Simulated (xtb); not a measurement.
# A workflow on BSiPNH7 (SMILES BP[SiH2]N), part 2 of 2

xtb 6.7.1 later snapshot. Earlier steps stand in the parts before.

### Step 3. An optimisation with harmonic vibrations at GFN1-xTB (run 3)

detailed.inp reads:

```
$chrg 0
$spin 0
$end
```

geom.xyz reads:

```xyz
11

B     -0.20317     2.12188     0.89819
P      0.81601     1.01259    -0.22982
Si    -0.34275    -0.82276    -0.60028
N      0.46437    -2.08573     0.27015
H     -0.37799     3.30309     0.49523
H     -0.58343     1.87025     1.91829
H      0.81484     1.60755    -1.40928
H     -0.49210    -1.00168    -1.98236
H     -1.71009    -0.89656     0.01288
H      0.11887    -3.02723     0.39359
H      1.48204    -2.12031     0.39614
```

The run is started by

```
$ xtb geom.xyz --gfn 1 --input detailed.inp --ohess tight | tee run.log
```

The program printed (excerpt; [...] marks lines left out):

```text
* xtb version 6.7.1
[...]
          :  # basis functions                  42          :
[...]
          :  # electrons                        24          :
[...]
          :  Hamiltonian                  GFN1-xTB          :
[...]
          :  net charge                          0          :
          :  unpaired electrons                  0          :
[...]
   *** convergence criteria satisfied after 11 iterations ***
[...]
   *** GEOMETRY OPTIMIZATION CONVERGED AFTER 49 ITERATIONS ***
[...]
   *** convergence criteria satisfied after 3 iterations ***
[...]
         ::                     SUMMARY                     ::
         :::::::::::::::::::::::::::::::::::::::::::::::::::::
         :: total energy             -12.876231840650 Eh    ::
         :: gradient norm              0.000102480370 Eh/a0 ::
         :: HOMO-LUMO gap              3.415117931413 eV    ::
         ::.................................................::
         :: SCC energy               -13.005845497011 Eh    ::
         :: -> electrostatic           0.020137443839 Eh    ::
         :: repulsion energy           0.133576666231 Eh    ::
         :: dispersion energy         -0.003963009870 Eh    ::
         :: halogen bond corr.         0.000000000000 Eh    ::
         :: add. restraining           0.000000000000 Eh    ::
         :: total charge               0.000000000000 e     ::
         :::::::::::::::::::::::::::::::::::::::::::::::::::::
[...]
        12        2.0000           -0.3938877             -10.7182 (HOMO)
        13                         -0.2683843              -7.3031 (LUMO)
[...]
 projected vibrational frequencies (cm⁻¹)
eigval :       -0.00    -0.00    -0.00    -0.00     0.00     0.00
eigval :       48.50    93.63   158.83   199.05   287.81   495.43
eigval :      500.36   522.13   577.75   583.49   649.97   693.82
eigval :      754.97   780.88   822.24   846.06   889.87   914.98
eigval :     1206.25  1519.70  2150.85  2186.40  2287.78  2504.66
eigval :     2540.01  3466.92  3518.75
 reduced masses (amu)
    1:      3.08    2:      5.38    3:      8.32    4:      8.11    5:      4.13    6:      5.60
[...]
          | TOTAL ENERGY              -12.876231840650 Eh   |
          | TOTAL ENTHALPY            -12.796468081967 Eh   |
          | TOTAL FREE ENERGY         -12.836595861788 Eh   |
          | GRADIENT NORM               0.000102485405 Eh/α |
[...]
```

Standard error:

```text
normal termination of xtb
```

It also wrote vibspectrum:

```text
$vibrational spectrum
#  mode     symmetry     wave number   IR intensity    selection rules
#                         cm**(-1)      (km*mol⁻¹)        IR
     1                      -0.00         0.00000          -
     2                      -0.00         0.00000          -
     3                      -0.00         0.00000          -
     4                      -0.00         0.00000          -
     5                       0.00         0.00000          -
     6                       0.00         0.00000          -
     7        a             48.50         2.30471         YES
     8        a             93.63         2.73479         YES
     9        a            158.83         1.11416         YES
    10        a            199.05         6.82623         YES
    11        a            287.81         2.90598         YES
    12        a            495.43       226.55305         YES
    13        a            500.36         1.02490         YES
    14        a            522.13       184.95106         YES
    15        a            577.75        55.13124         YES
    16        a            583.49        24.62304         YES
    17        a            649.97        49.23957         YES
    18        a            693.82        38.33950         YES
    19        a            754.97       128.20298         YES
    20        a            780.88       525.83447         YES
    21        a            822.24        98.61203         YES
    22        a            846.06       137.71189         YES
    23        a            889.87        39.90791         YES
    24        a            914.98       268.65714         YES
    25        a           1206.25       103.13267         YES
    26        a           1519.70       129.39518         YES
    27        a           2150.85       295.95351         YES
    28        a           2186.40       196.15618         YES
    29        a           2287.78       436.14552         YES
    30        a           2504.66       169.21474         YES
    31        a           2540.01       175.41452         YES
    32        a           3466.92         8.36101         YES
    33        a           3518.75         0.25438         YES
$end
```

Wall time 0.71 s (1 thread of Arm Neoverse V2, shared host).

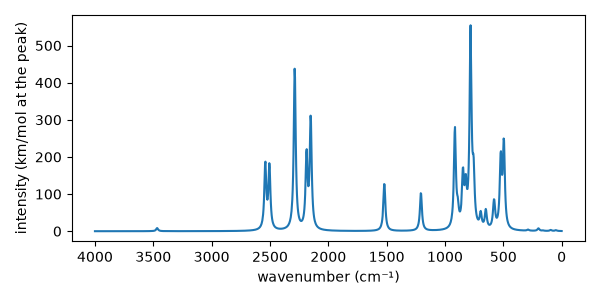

Harmonic infrared spectrum, unscaled, lines broadened by 10 cm⁻¹.

### Step 4. An optimisation with harmonic vibrations at GFN1-xTB (run 4)

.CHRG reads:

```
0
```

.UHF reads:

```
0
```

struc.xyz reads:

```xyz
11

B     -0.396700     2.313190     0.497760
P      0.696940     0.859610     0.612740
Si    -0.483940    -0.861530    -0.177140
N      0.634450    -2.159760    -0.132910
H     -0.018240     3.315820     0.030820
H     -1.445710     2.256600     1.014600
H      1.607780     1.061090    -0.403440
H     -1.043530    -0.587060    -1.514970
H     -1.573700    -1.144260     0.757770
H      0.397390    -3.063430    -0.504250
H      1.625260    -1.990280    -0.180980
```

The run is started by

```
$ xtb struc.xyz --ohess tight --gfn1 -P 1 > run.log 2> xtb.err
```

The program printed (excerpt; [...] marks lines left out):

```text
* xtb version 6.7.1
[...]
          :  # basis functions                  42          :
[...]
          :  # electrons                        24          :
[...]
          :  Hamiltonian                  GFN1-xTB          :
[...]
          :  net charge                          0          :
          :  unpaired electrons                  0          :
[...]
   *** convergence criteria satisfied after 11 iterations ***
[...]
   *** GEOMETRY OPTIMIZATION CONVERGED AFTER 27 ITERATIONS ***
[...]
   *** convergence criteria satisfied after 3 iterations ***
[...]
         ::                     SUMMARY                     ::
         :::::::::::::::::::::::::::::::::::::::::::::::::::::
         :: total energy             -12.876347185762 Eh    ::
         :: gradient norm              0.000496227812 Eh/a0 ::
         :: HOMO-LUMO gap              3.439265782475 eV    ::
         ::.................................................::
         :: SCC energy               -13.006036658326 Eh    ::
         :: -> electrostatic           0.020248880881 Eh    ::
         :: repulsion energy           0.133588583318 Eh    ::
         :: dispersion energy         -0.003899110753 Eh    ::
         :: halogen bond corr.         0.000000000000 Eh    ::
         :: add. restraining           0.000000000000 Eh    ::
         :: total charge              -0.000000000000 e     ::
         :::::::::::::::::::::::::::::::::::::::::::::::::::::
[...]
        12        2.0000           -0.3938189             -10.7164 (HOMO)
        13                         -0.2674281              -7.2771 (LUMO)
[...]
 projected vibrational frequencies (cm⁻¹)
eigval :       -0.00    -0.00    -0.00     0.00     0.00     0.00
eigval :       56.65    95.37   155.75   210.95   266.41   469.64
eigval :      497.91   522.38   576.85   584.38   649.15   707.25
eigval :      761.37   796.27   817.34   841.43   881.95   906.86
eigval :     1206.85  1518.96  2161.22  2187.02  2274.57  2504.40
eigval :     2539.74  3465.53  3517.41
 reduced masses (amu)
    1:      5.19    2:      3.53    3:      4.44    4:      5.91    5:      7.35    6:      4.80
[...]
          | TOTAL ENERGY              -12.876347185762 Eh   |
          | TOTAL ENTHALPY            -12.796635642630 Eh   |
          | TOTAL FREE ENERGY         -12.836716627143 Eh   |
          | GRADIENT NORM               0.000496220613 Eh/α |
[...]
```

Standard error:

```text
normal termination of xtb
```

It also wrote vibspectrum:

```text
$vibrational spectrum
#  mode     symmetry     wave number   IR intensity    selection rules
#                         cm**(-1)      (km*mol⁻¹)        IR
     1                      -0.00         0.00000          -
     2                      -0.00         0.00000          -
     3                      -0.00         0.00000          -
     4                       0.00         0.00000          -
     5                       0.00         0.00000          -
     6                       0.00         0.00000          -
     7        a             56.65         0.70303         YES
     8        a             95.37         1.04722         YES
     9        a            155.75         1.51996         YES
    10        a            210.95         5.40770         YES
    11        a            266.41         1.93084         YES
    12        a            469.64       142.04346         YES
    13        a            497.91        23.66437         YES
    14        a            522.38       241.44488         YES
    15        a            576.85        28.19729         YES
    16        a            584.38        53.41905         YES
    17        a            649.15       102.28206         YES
    18        a            707.25       156.46170         YES
    19        a            761.37        26.98165         YES
    20        a            796.27       617.94360         YES
    21        a            817.34        23.02489         YES
    22        a            841.43       140.18951         YES
    23        a            881.95        68.88774         YES
    24        a            906.86       147.15992         YES
    25        a           1206.85       104.58094         YES
    26        a           1518.96       136.00646         YES
    27        a           2161.22       305.23059         YES
    28        a           2187.02       190.34829         YES
    29        a           2274.57       432.18932         YES
    30        a           2504.40       168.94465         YES
    31        a           2539.74       174.82533         YES
    32        a           3465.53         9.87269         YES
    33        a           3517.41         0.19359         YES
$end
```

It also wrote xtbopt.xyz:

```text
11
 energy: -12.876347185762 gnorm: 0.000496227812 xtb: 6.7.1
B           -0.41437281415915        2.37328153760679        0.49734068590045
P            0.68113046404843        0.87516145134075        0.54958196512526
Si          -0.46171154613615       -0.85309299609060       -0.18206998551013
N            0.65500437799202       -2.15568314124756       -0.28508779326570
H           -0.05538201060828        3.39933996069217        0.01689067897014
H           -1.41093261636858        2.39691804428113        1.14519918451812
H            1.58844155355319        1.13065250004541       -0.47611485843475
H           -1.08744358088035       -0.80887849486689       -1.49359425282161
H           -1.51187182659283       -1.10372914786044        0.79692220598385
H            0.53433546641279       -2.98302898773895       -0.84836607512433
H            1.48280253268483       -2.27095072616759        0.27929824467742
```

It took 0.59 s on 1 thread of Arm Neoverse V2, shared host.

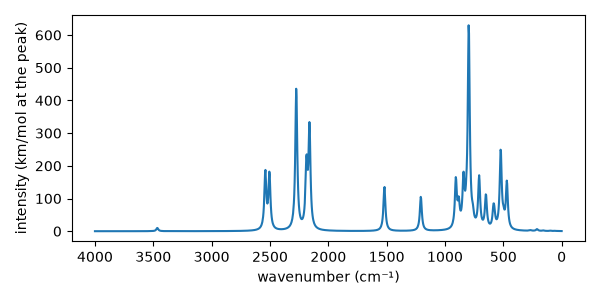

Harmonic infrared spectrum, unscaled, lines broadened by 10 cm⁻¹.

### Step 5. Results

This closing draws on all 2 parts.

| quantity | value |
| --- | --- |
| run 1, GFN1-xTB: total energy at the end | -12.87522 Eh |
| run 1, GFN1-xTB: dipole moment | 2.13 D |
| run 1, GFN1-xTB: HOMO energy | -10.72 eV |
| run 1, GFN1-xTB: LUMO energy | -7.27 eV |
| run 1, GFN1-xTB: HOMO–LUMO gap | 3.45 eV |
| run 1, GFN1-xTB: dispersion energy | -10.25 kJ/mol |
| run 3, GFN1-xTB: total energy at the end | -12.87623 Eh |
| run 3, GFN1-xTB: dipole moment | 1.68 D |
| run 3, GFN1-xTB: LUMO energy | -7.30 eV |
| run 3, GFN1-xTB: HOMO–LUMO gap | 3.42 eV |
| run 3, GFN1-xTB: dispersion energy | -10.40 kJ/mol |
| run 3, GFN1-xTB: lowest harmonic wavenumber | 48 cm⁻¹ |
| run 3, GFN1-xTB: highest harmonic wavenumber | 3519 cm⁻¹ |
| run 3, GFN1-xTB: zero-point energy | 186.6 kJ/mol |
| run 4, GFN1-xTB: total energy at the end | -12.87635 Eh |
| run 4, GFN1-xTB: dipole moment | 2.75 D |
| run 4, GFN1-xTB: LUMO energy | -7.28 eV |
| run 4, GFN1-xTB: HOMO–LUMO gap | 3.44 eV |
| run 4, GFN1-xTB: dispersion energy | -10.24 kJ/mol |
| run 4, GFN1-xTB: lowest harmonic wavenumber | 57 cm⁻¹ |
| run 4, GFN1-xTB: highest harmonic wavenumber | 3517 cm⁻¹ |
| run 4, GFN1-xTB: zero-point energy | 186.5 kJ/mol |

What this shows: Mulliken charges (run 1, GFN1-xTB) run from -0.49 on N4 to +0.28 on Si3. All 27 modes (run 3, GFN1-xTB) are real, so the shape is a minimum at this level. Mulliken charges (run 3, GFN1-xTB) run from -0.49 on N4 to +0.27 on Si3. All 27 modes (run 4, GFN1-xTB) are real, so the shape is a minimum at this level. Mulliken charges (run 4, GFN1-xTB) run from -0.49 on N4 to +0.27 on Si3.
